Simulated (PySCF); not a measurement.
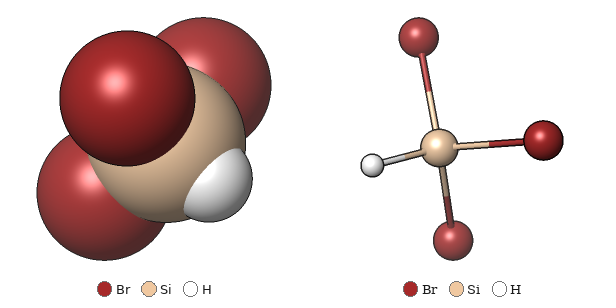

Figure drawn from computed geometries.

Both panels show the same species.

> Which formula does it have?

Br₃HSi, 5 atoms: 3 bromine, 1 hydrogen and 1 silicon.

> Name some functional groups or characteristic bonds that it holds.

Among them: Si–H bond.

> Give a SMILES string for it.

Br[SiH](Br)Br

Cost: the PBE0-D3(BJ)/def2-SVP geometry optimisation behind this (5 atoms in its input) took 94 s on one thread (processor not recorded).
